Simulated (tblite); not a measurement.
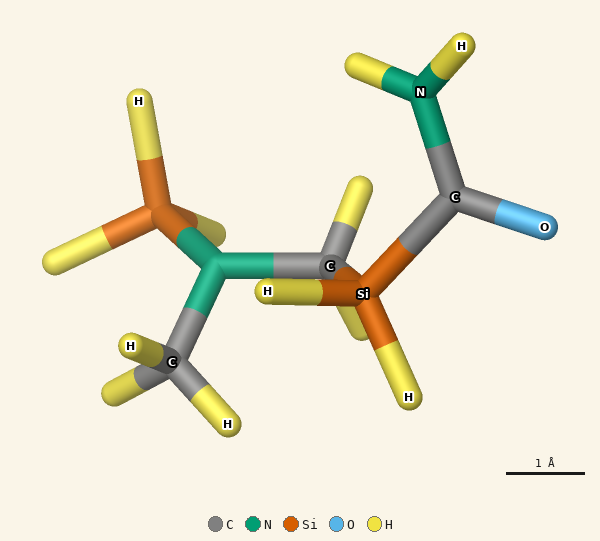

*The input geometry (stick view, seen at a tilt).*

## Geometry relaxation of C$_{3}$H$_{12}$N$_{2}$OSi$_{2}$ (part 1 of 3)

C$_{3}$H$_{12}$N$_{2}$OSi$_{2}$, computed with GFN2-xTB geometry optimisation, gas phase (tblite 0.8.0).

It belongs to a series of runs on one base structure; here: H on Si replaced by CONH2.

Input file:
```
{"job": {"kind": "relax", "xc": "GFN2-xTB", "basis": "xTB"}, "charge": 0, "multiplicity": 1}
C     -1.823200    -1.012900    -0.013700
N     -1.140300     0.248900    -0.149200
Si    -2.198100     1.637000    -0.307400
C     -0.032100     0.205500    -1.071700
Si     1.103600    -1.114100    -0.337900
C      2.814300    -0.486500    -0.151100
N      3.076300     0.550900     0.787500
O      3.713300    -1.006000    -0.864700
H     -2.903800    -0.931900    -0.147300
H     -1.458600    -1.809400    -0.667300
H     -1.640400    -1.369500     1.036200
H     -2.425500     2.088500    -1.663900
H     -1.723000     2.680800     0.618900
H     -3.542500     1.228900     0.191900
H      0.466800     1.201500    -1.123100
H     -0.327900    -0.119300    -2.059900
H      1.075000    -2.251900    -1.252900
H      0.607500    -1.528500     0.994600
H      4.058100     0.644100     1.132900
H      2.295400     1.154800     1.103200
```

The first line tells a small driver script what to run in tblite; the rest is the geometry in Å.

Launched with:
```bash
OMP_NUM_THREADS=1 python <driver script> task.json out
```

What the program printed:
```
step      E/eV     max force
  0    -704.27150    3.619
  1    -704.54278    2.888
  2    -704.65831    1.113
  3    -704.72018    0.704
  4    -704.78264    0.653
  5    -704.82296    0.630
  6    -704.87301    0.653
  7    -704.90757    0.553
  8    -704.93829    0.386
  9    -704.96160    0.373
 10    -704.98141    0.355
 11    -704.99773    0.293
 12    -705.00912    0.213
 13    -705.01737    0.233
 14    -705.02511    0.281
 15    -705.03212    0.254
 16    -705.03816    0.202
 17    -705.04304    0.208
 18    -705.04719    0.172
 19    -705.05106    0.183
 20    -705.05483    0.170
 21    -705.05859    0.220
 22    -705.06218    0.166
 23    -705.06531    0.153
 24    -705.06828    0.151
 25    -705.07149    0.199
 26    -705.07498    0.209
 27    -705.07807    0.124
 28    -705.08040    0.099
 29    -705.08216    0.132
 30    -705.08420    0.171
 31    -705.08695    0.163
 32    -705.09032    0.152
 33    -705.09386    0.139
 34    -705.09763    0.155
 35    -705.10125    0.157
 36    -705.10472    0.162
 37    -705.10828    0.161
 38    -705.11261    0.164
 39    -705.11772    0.159
 40    -705.12283    0.212
 41    -705.12643    0.165
 42    -705.12929    0.154
 43    -705.13251    0.160
 44    -705.13920    0.224
 45    -705.14850    0.295
 46    -705.15661    0.205
 47    -705.16234    0.256
 48    -705.16610    0.319
 49    -705.16994    0.182
 50    -705.17478    0.186
 51    -705.17911    0.131
 52    -705.18139    0.121
 53    -705.18395    0.080
 54    -705.18610    0.077
 55    -705.18768    0.119
 56    -705.18891    0.105
 57    -705.19032    0.082
 58    -705.19183    0.070
 59    -705.19309    0.074
 60    -705.19426    0.069
 61    -705.19511    0.056
 62    -705.19587    0.052
 63    -705.19656    0.062
 64    -705.19723    0.055
 65    -705.19790    0.072
 66    -705.19870    0.079
 67    -705.19968    0.069
 68    -705.20077    0.068
 69    -705.20176    0.064
 70    -705.20258    0.066
 71    -705.20346    0.062
 72    -705.20456    0.076
 73    -705.20589    0.080
 74    -705.20709    0.082
 75    -705.20803    0.072
 76    -705.20893    0.069
 77    -705.21004    0.079
 78    -705.21141    0.111
 79    -705.21285    0.089
 80    -705.21406    0.066
 81    -705.21503    0.072
 82    -705.21615    0.109
 83    -705.21750    0.112
 84    -705.21877    0.075
 85    -705.21950    0.053
 86    -705.21995    0.046
 87    -705.22035    0.043
 88    -705.22074    0.038
 89    -705.22100    0.029
 90    -705.22120    0.029
 91    -705.22135    0.030
 92    -705.22148    0.026
 93    -705.22162    0.021
 94    -705.22179    0.024
 95    -705.22195    0.027
 96    -705.22210    0.032
 97    -705.22225    0.029
 98    -705.22241    0.031
 99    -705.22260    0.030
100    -705.22276    0.025
101    -705.22285    0.022
102    -705.22291    0.019
103    -705.22298    0.023
104    -705.22308    0.026
105    -705.22320    0.033
106    -705.22333    0.035
107    -705.22346    0.030
108    -705.22359    0.032
109    -705.22376    0.030
110    -705.22392    0.032
111    -705.22406    0.030
112    -705.22414    0.021
113    -705.22421    0.022
114    -705.22430    0.021
115    -705.22439    0.017
116    -705.22445    0.017
117    -705.22451    0.021
118    -705.22456    0.020
119    -705.22464    0.024
120    -705.22472    0.025
121    -705.22477    0.014
122    -705.22481    0.016
123    -705.22485    0.018
124    -705.22491    0.026
125    -705.22500    0.030
126    -705.22508    0.018
127    -705.22512    0.011
128    -705.22515    0.012
129    -705.22517    0.012
130    -705.22521    0.014
131    -705.22526    0.016
132    -705.22531    0.013
133    -705.22534    0.009
```

Trajectory as extended XYZ (Å, eV, eV/Å), 24 of the 134 frames kept, from step=0 to step=133:
```
20
Properties=species:S:1:pos:R:3:forces:R:3 step=0 energy=-704.27150
C    -1.8232   -1.0129   -0.0137   -0.0650  -0.8070   1.2240
N    -1.1403    0.2489   -0.1492   -1.2610   0.9960  -0.7420
Si   -2.1981    1.6370   -0.3074   -0.3980  -0.1880   0.8800
C    -0.0321    0.2055   -1.0717    0.7760   0.3420   0.5910
Si    1.1036   -1.1141   -0.3379   -0.9750  -0.8820   0.1050
C     2.8143   -0.4865   -0.1511    3.4660   1.0010  -0.2880
N     3.0763    0.5509    0.7875    0.2410  -1.4060  -0.9800
O     3.7133   -1.0060   -0.8647   -1.6560   1.3880   2.1770
H    -2.9038   -0.9319   -0.1473    0.1710  -0.0270  -0.0050
H    -1.4586   -1.8094   -0.6673   -0.0120   0.3410  -0.1100
H    -1.6404   -1.3695    1.0362   -0.3220   0.0830  -0.6910
H    -2.4255    2.0885   -1.6639    0.1350   0.1840  -0.3300
H    -1.7230    2.6808    0.6189    0.1600  -0.1210  -0.2740
H    -3.5425    1.2289    0.1919    0.3750   0.0920  -0.0920
H     0.4668    1.2015   -1.1231   -0.5360  -0.5720  -0.0910
H    -0.3279   -0.1193   -2.0599   -0.2250   0.2570  -0.4980
H     1.0750   -2.2519   -1.2529    0.1540  -0.1730   0.0000
H     0.6075   -1.5285    0.9946    0.2670   0.0930  -0.1420
H     4.0581    0.6441    1.1329   -1.4340   0.2940  -0.5780
H     2.2954    1.1548    1.1032    1.1390  -0.8950  -0.1560
20
Properties=species:S:1:pos:R:3:forces:R:3 step=6 energy=-704.87301
C    -1.8498   -1.0232    0.0162   -0.2190  -0.1440   0.0120
N    -1.2710    0.2676   -0.2540    0.0170  -0.0170   0.1410
Si   -2.2580    1.6732   -0.2883    0.0070  -0.0730   0.0640
C    -0.0599    0.1875   -1.0380    0.0220   0.1060  -0.1080
Si    1.1034   -1.1553   -0.3384   -0.0950   0.0840  -0.0890
C     2.8665   -0.4632   -0.1770    0.4970   0.0880   0.4140
N     3.0919    0.4841    0.7679   -0.0200   0.1170   0.1870
O     3.8076   -0.9616   -0.7557    0.2360  -0.3280  -0.3200
H    -2.9191   -0.9625   -0.1298   -0.3060  -0.1790   0.0900
H    -1.4587   -1.7606   -0.6811   -0.0680  -0.1000  -0.0150
H    -1.6624   -1.3815    1.0390    0.0420   0.1770  -0.1810
H    -2.3977    2.1237   -1.6688   -0.0260   0.2540  -0.1330
H    -1.6784    2.6912    0.5918    0.0650   0.0430  -0.0730
H    -3.5540    1.2287    0.2115   -0.0810   0.0920   0.0650
H     0.4098    1.1710   -1.1156   -0.0580   0.0490   0.2690
H    -0.3270   -0.0603   -2.0729    0.0260  -0.1480  -0.1650
H     1.1109   -2.2974   -1.2549    0.0840  -0.0520   0.0650
H     0.6523   -1.5302    1.0134    0.2220   0.0110  -0.0730
H     4.0294    0.7164    1.0697   -0.0250  -0.0180  -0.3350
H     2.3590    1.0631    1.1199   -0.3210   0.0380   0.1830
20
Properties=species:S:1:pos:R:3:forces:R:3 step=12 energy=-705.00912
C    -1.9186   -1.0423   -0.0031    0.0710  -0.0360   0.0280
N    -1.3363    0.2480   -0.2940   -0.0360  -0.0400  -0.1530
Si   -2.2844    1.6855   -0.2986    0.1150  -0.0240  -0.1070
C    -0.0914    0.1801   -1.0415    0.0520  -0.0140   0.1040
Si    1.1468   -1.1393   -0.3623   -0.1990  -0.0400  -0.0250
C     2.9395   -0.4986   -0.1373    0.0050   0.0270  -0.1930
N     3.1038    0.4752    0.7863    0.0640  -0.0080  -0.0540
O     3.8945   -0.9775   -0.7188   -0.0790  -0.0380   0.0540
H    -3.0050   -1.0382   -0.0924    0.0900   0.0720  -0.0270
H    -1.5079   -1.7784   -0.6911   -0.1620  -0.1320  -0.0400
H    -1.6636   -1.3490    1.0142   -0.0230  -0.0850   0.0420
H    -2.3941    2.2196   -1.6689   -0.0740   0.0400   0.0950
H    -1.6371    2.7017    0.5463    0.0110  -0.0510  -0.0240
H    -3.5795    1.2727    0.2402    0.0290   0.1080  -0.0210
H     0.3556    1.1792   -1.0297   -0.0570  -0.0570  -0.0320
H    -0.3103   -0.0564   -2.0998    0.0830   0.0600   0.1550
H     1.1593   -2.3247   -1.2274    0.0390   0.0740   0.0050
H     0.7504   -1.5256    0.9982    0.0190   0.0040   0.0510
H     4.0422    0.7924    0.9655    0.0910   0.1620   0.0620
H     2.3309    0.9862    1.1691   -0.0400  -0.0230   0.0800
20
Properties=species:S:1:pos:R:3:forces:R:3 step=17 energy=-705.04304
C    -1.9295   -1.0652   -0.0093   -0.0720  -0.0150  -0.0300
N    -1.3630    0.2209   -0.3335   -0.0190  -0.0040   0.0150
Si   -2.2701    1.6787   -0.3172   -0.0590   0.0520   0.0110
C    -0.0904    0.1759   -1.0218   -0.0040  -0.0180  -0.0410
Si    1.1425   -1.1353   -0.3584    0.1790  -0.0190   0.1040
C     2.9481   -0.4904   -0.1481   -0.0510  -0.0590   0.0410
N     3.1193    0.4885    0.7728   -0.0370   0.0720  -0.0970
O     3.8950   -1.0020   -0.7129   -0.0600   0.0740  -0.0350
H    -3.0129   -1.0377   -0.0840   -0.0850   0.0510   0.0550
H    -1.5730   -1.8289   -0.7014    0.0200   0.0000   0.0070
H    -1.6657   -1.3616    1.0105    0.0240  -0.0750  -0.0430
H    -2.4191    2.2675   -1.6546   -0.0070  -0.0160  -0.0490
H    -1.6167    2.6869    0.5260    0.1140  -0.0280   0.0350
H    -3.5704    1.3245    0.2383   -0.0380  -0.0080   0.0100
H     0.3341    1.1810   -1.0018    0.0390   0.0300   0.0450
H    -0.2766   -0.0490   -2.0815    0.0750  -0.0140  -0.1110
H     1.1823   -2.3149   -1.2235   -0.0110   0.0200  -0.0290
H     0.7852   -1.5236    1.0093   -0.0440  -0.0210   0.0940
H     4.0456    0.8523    0.9469   -0.0440  -0.0150   0.0150
H     2.3301    0.9430    1.1992    0.0780  -0.0070   0.0040
20
Properties=species:S:1:pos:R:3:forces:R:3 step=23 energy=-705.06531
C    -1.9565   -1.0768   -0.0238    0.0080  -0.0120  -0.0110
N    -1.3824    0.2037   -0.3685   -0.0340  -0.0290   0.0050
Si   -2.2677    1.6812   -0.3264    0.0170  -0.0580   0.0420
C    -0.0833    0.1627   -1.0155   -0.0530   0.0150   0.0400
Si    1.1467   -1.1448   -0.3206   -0.0360   0.0410   0.0130
C     2.9450   -0.4917   -0.1423    0.0320   0.1280   0.0020
N     3.1212    0.5343    0.7238   -0.0500   0.0580   0.0610
O     3.8819   -0.9909   -0.7318    0.0230  -0.0290  -0.0460
H    -3.0433   -1.0199   -0.0540    0.0450  -0.0200  -0.0030
H    -1.6235   -1.8546   -0.7137   -0.0780   0.0760  -0.1070
H    -1.6622   -1.3987    0.9823    0.0110   0.0880  -0.0150
H    -2.4382    2.2862   -1.6574    0.0280  -0.0360   0.0080
H    -1.5535    2.6529    0.5207    0.0170  -0.0620  -0.0370
H    -3.5772    1.3582    0.2410    0.0750  -0.0020  -0.0070
H     0.3311    1.1728   -0.9645    0.0540  -0.0260   0.0380
H    -0.2159   -0.0461   -2.0907    0.0020  -0.0220   0.0480
H     1.1946   -2.2928   -1.2243   -0.0180  -0.0620   0.0280
H     0.7895   -1.5305    1.0526   -0.0270  -0.0150   0.0000
H     4.0432    0.8862    0.9372    0.0170  -0.0570  -0.0880
H     2.3454    0.9191    1.2308   -0.0310   0.0250   0.0310
20
Properties=species:S:1:pos:R:3:forces:R:3 step=29 energy=-705.08216
C    -1.9798   -1.0853   -0.0469    0.0050   0.0170  -0.0230
N    -1.4031    0.1862   -0.3990    0.0500   0.0210   0.0030
Si   -2.2576    1.6725   -0.3301    0.0300   0.0070  -0.0070
C    -0.0823    0.1499   -0.9939    0.0450  -0.0070   0.0130
Si    1.1445   -1.1490   -0.2863   -0.1200  -0.0520  -0.0180
C     2.9315   -0.4613   -0.1470   -0.0060  -0.0160   0.0200
N     3.1112    0.5856    0.6932   -0.0350  -0.0320   0.0340
O     3.8633   -0.9593   -0.7474    0.0040   0.0300  -0.0360
H    -3.0647   -1.0124   -0.0272    0.0030   0.0210  -0.0100
H    -1.6975   -1.8470   -0.7759   -0.0130  -0.0320   0.0210
H    -1.6469   -1.4033    0.9481    0.0220  -0.0880  -0.0880
H    -2.4366    2.2792   -1.6547    0.0160   0.0240  -0.0520
H    -1.4832    2.5990    0.5054    0.0070   0.0530   0.0170
H    -3.5619    1.3775    0.2505   -0.0070  -0.0190   0.0470
H     0.3461    1.1529   -0.9119   -0.0460  -0.0050   0.0010
H    -0.1680   -0.0511   -2.0753   -0.0350   0.0220   0.0400
H     1.1938   -2.2939   -1.1961   -0.0050  -0.0600   0.0680
H     0.7810   -1.5420    1.0853    0.0310   0.0080  -0.0260
H     4.0490    0.8979    0.8954    0.0060   0.0600  -0.0080
H     2.3563    0.9145    1.2689    0.0480   0.0480   0.0020
20
Properties=species:S:1:pos:R:3:forces:R:3 step=35 energy=-705.10125
C    -2.0023   -1.0952   -0.0936   -0.0160  -0.0500   0.0150
N    -1.4110    0.1749   -0.4110    0.0150  -0.0130   0.0250
Si   -2.2348    1.6766   -0.3365    0.0100   0.0360  -0.0200
C    -0.0762    0.1385   -0.9636    0.0120  -0.0330  -0.0490
Si    1.1242   -1.1758   -0.2543    0.1480   0.0060   0.0510
C     2.9023   -0.4366   -0.1432   -0.0170  -0.0360  -0.0370
N     3.0977    0.6156    0.6901    0.0070  -0.0450   0.0300
O     3.8255   -0.8984   -0.7883   -0.0840   0.0430   0.0300
H    -3.0797   -0.9860   -0.0070   -0.0120  -0.0080   0.0300
H    -1.7933   -1.8502   -0.8553    0.0190   0.0850  -0.1060
H    -1.6113   -1.4696    0.8564   -0.0340  -0.0890   0.0520
H    -2.4164    2.2800   -1.6721    0.0020  -0.0160   0.1110
H    -1.4097    2.5748    0.4899   -0.0610   0.0330  -0.0530
H    -3.5230    1.3883    0.2883    0.0180   0.0380  -0.0140
H     0.3489    1.1391   -0.8497    0.0210  -0.0120  -0.0280
H    -0.1404   -0.0446   -2.0470    0.0190   0.0290  -0.0670
H     1.1811   -2.3615   -1.1141   -0.0220   0.0440   0.0430
H     0.7846   -1.5552    1.1219   -0.0060   0.0060   0.0800
H     4.0423    0.9464    0.8262   -0.0160   0.0410  -0.0110
H     2.3865    0.9495    1.3178   -0.0040  -0.0590  -0.0820
20
Properties=species:S:1:pos:R:3:forces:R:3 step=40 energy=-705.12283
C    -2.0249   -1.1185   -0.1409    0.0710   0.0650  -0.0470
N    -1.3973    0.1514   -0.4012   -0.0170  -0.0340   0.0720
Si   -2.1959    1.6687   -0.3369   -0.0280  -0.0820   0.0730
C    -0.0591    0.1106   -0.9489    0.0210   0.0000   0.1100
Si    1.1230   -1.2004   -0.1857   -0.1410   0.0270   0.0240
C     2.8694   -0.4121   -0.1370    0.0290   0.0380  -0.0010
N     3.0928    0.6290    0.6997    0.0920  -0.0540  -0.0680
O     3.7587   -0.8253   -0.8545    0.1500  -0.0850  -0.1240
H    -3.0859   -0.9631    0.0319   -0.0180  -0.0420  -0.0170
H    -1.8967   -1.8021   -0.9842   -0.0340   0.0110  -0.0370
H    -1.5983   -1.5982    0.7486    0.0020   0.0310  -0.0770
H    -2.3977    2.2791   -1.6526   -0.0330   0.0280  -0.1210
H    -1.3583    2.5747    0.4503    0.0790   0.0830   0.0620
H    -3.4692    1.4226    0.3232   -0.0770  -0.0160   0.0210
H     0.3638    1.1081   -0.8010    0.0710   0.0030  -0.0180
H    -0.0972   -0.0279   -2.0418   -0.0140  -0.1200   0.0500
H     1.1561   -2.4155   -0.9994    0.0210   0.0140  -0.0120
H     0.7868   -1.5601    1.2020    0.0050   0.0920   0.0100
H     4.0220    1.0211    0.7452   -0.0050   0.0150  -0.0060
H     2.4028    0.9686    1.3380   -0.1740   0.0250   0.1060
20
Properties=species:S:1:pos:R:3:forces:R:3 step=46 energy=-705.15661
C    -2.0333   -1.1192   -0.2155   -0.0830  -0.0130   0.0360
N    -1.3726    0.1554   -0.3235    0.0370  -0.0360  -0.1360
Si   -2.1760    1.6757   -0.3039    0.0550   0.0490  -0.1240
C    -0.0437    0.0913   -0.8920    0.1180  -0.0760  -0.0060
Si    1.1139   -1.2154   -0.1049    0.1960  -0.0480   0.0350
C     2.8645   -0.4025   -0.1591   -0.0190  -0.0720  -0.0230
N     3.0947    0.6082    0.7150   -0.1230  -0.0190  -0.0320
O     3.7246   -0.7571   -0.9446   -0.0970   0.0140   0.0910
H    -3.0764   -0.9756    0.0471   -0.0920   0.0930  -0.0160
H    -1.9983   -1.7038   -1.1439    0.0900   0.1560   0.0110
H    -1.5808   -1.7193    0.5789    0.1070  -0.0520  -0.0440
H    -2.3873    2.2492   -1.6514   -0.0410  -0.0400   0.1130
H    -1.3007    2.6087    0.4282   -0.0670  -0.0890  -0.0140
H    -3.4497    1.4336    0.3648    0.0080   0.0270   0.0130
H     0.4297    1.0716   -0.7799   -0.1620   0.0330  -0.0330
H    -0.0817   -0.1021   -1.9803   -0.1070   0.0340   0.1360
H     1.1311   -2.4567   -0.8787    0.0040   0.0070   0.0190
H     0.7812   -1.4875    1.3018    0.0450   0.0700  -0.0010
H     3.9781    1.0918    0.6714    0.0460   0.0430   0.0410
H     2.3775    0.9643    1.3253    0.0860  -0.0810  -0.0650
20
Properties=species:S:1:pos:R:3:forces:R:3 step=52 energy=-705.18139
C    -2.0550   -1.1166   -0.2645    0.0310  -0.0410  -0.0300
N    -1.3639    0.1439   -0.3009    0.0030  -0.0200   0.1110
Si   -2.1546    1.6687   -0.2980   -0.0230   0.0620  -0.0400
C    -0.0256    0.0627   -0.8421   -0.0300   0.0140  -0.0740
Si    1.1367   -1.2333   -0.0402   -0.0110   0.0020  -0.0100
C     2.8677   -0.4032   -0.1675   -0.0210  -0.0270  -0.0550
N     3.0926    0.6095    0.7041    0.0310   0.0290  -0.0580
O     3.6963   -0.7214   -0.9999   -0.0470   0.0020   0.1120
H    -3.0836   -0.9678    0.0591    0.0790  -0.0040   0.0060
H    -2.0669   -1.6028   -1.2481   -0.0150   0.0470  -0.0140
H    -1.5543   -1.8012    0.4314   -0.0630   0.0510  -0.0300
H    -2.4002    2.2345   -1.6357   -0.0360  -0.0090  -0.0090
H    -1.2632    2.5991    0.4061   -0.0020  -0.0420   0.0230
H    -3.4219    1.4612    0.3932    0.0000  -0.0120   0.0280
H     0.4281    1.0537   -0.7588   -0.0450  -0.0020  -0.0010
H    -0.0792   -0.1530   -1.9192    0.0280  -0.0090  -0.0760
H     1.1252   -2.4887   -0.7898    0.0190  -0.0090   0.0520
H     0.8029   -1.4186    1.3783    0.0570   0.0020   0.0180
H     3.9413    1.1509    0.6219   -0.0110  -0.0130   0.0390
H     2.3722    0.9331    1.3255    0.0570  -0.0220   0.0060
20
Properties=species:S:1:pos:R:3:forces:R:3 step=58 energy=-705.19183
C    -2.0661   -1.1152   -0.3000    0.0150   0.0220   0.0070
N    -1.3594    0.1359   -0.2824   -0.0370  -0.0070  -0.0400
Si   -2.1478    1.6661   -0.3012   -0.0170   0.0080   0.0280
C    -0.0263    0.0489   -0.8337    0.0180   0.0460  -0.0130
Si    1.1348   -1.2360   -0.0101    0.0130   0.0150   0.0040
C     2.8553   -0.3933   -0.1727    0.0450  -0.0270   0.0050
N     3.0851    0.6342    0.6791    0.0010   0.0180  -0.0250
O     3.6763   -0.7137   -1.0106   -0.0080  -0.0240   0.0070
H    -3.0750   -0.9666    0.0730   -0.0450  -0.0200  -0.0050
H    -2.1207   -1.5387   -1.3104   -0.0100  -0.0020   0.0140
H    -1.5558   -1.8386    0.3447   -0.0090  -0.0090  -0.0430
H    -2.4192    2.2262   -1.6389   -0.0090  -0.0260   0.0490
H    -1.2280    2.5697    0.4013   -0.0260  -0.0040  -0.0230
H    -3.4024    1.4726    0.4212    0.0220  -0.0090  -0.0070
H     0.4169    1.0430   -0.7418    0.0530  -0.0040  -0.0460
H    -0.0667   -0.1680   -1.9139   -0.0360   0.0070   0.0250
H     1.1299   -2.5160   -0.7174    0.0090   0.0090   0.0320
H     0.8365   -1.3944    1.4213    0.0110   0.0160  -0.0170
H     3.9330    1.1756    0.5988    0.0160  -0.0300   0.0090
H     2.3946    0.9193    1.3487   -0.0040   0.0190   0.0390
```

Cost: the GFN2-xTB geometry optimisation behind this (20 atoms in its input) took 5.8 s of wall time on one thread of Intel Xeon at 2.5 GHz, with a peak memory of 0.18 GiB. The host was shared with other jobs, which can slow a run.
